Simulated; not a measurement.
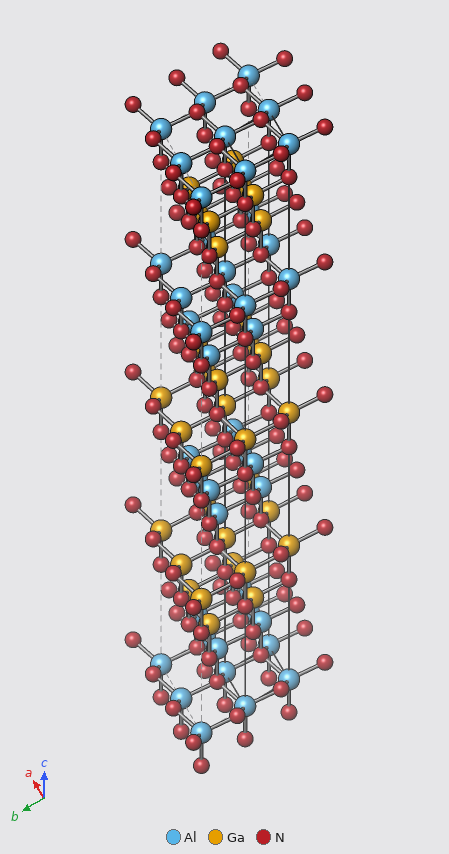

Crystal structure, ball-and-stick style, seen from a general direction. A block of 2×2×1 cells is shown, with one conventional unit cell in solid outline. Some atoms of the next cells are drawn as well.

AlGaN2, space group R3m (No. 160), a = 3.14 Å, b = 3.14 Å, c = 30.73 Å, α = 90.00°, β = 90.00°, γ = 120.00°.

Method used: difference of finished runs, DFT, r2SCAN, plane waves, PAW. It ran with a cutoff energy of 500 eV.

Metal or not?

Answer. An insulator at this level, with a gap of 3.07 eV.

Its origin is a structure type filled with these elements by a generator (whether the compound takes this form wasn't checked). Earlier steps of the study, as a rule a relaxation of our own, may have changed the cell and positions, so they can lie some per cent off the listed ones. It was run through an electronic-structure code as a DFT input.
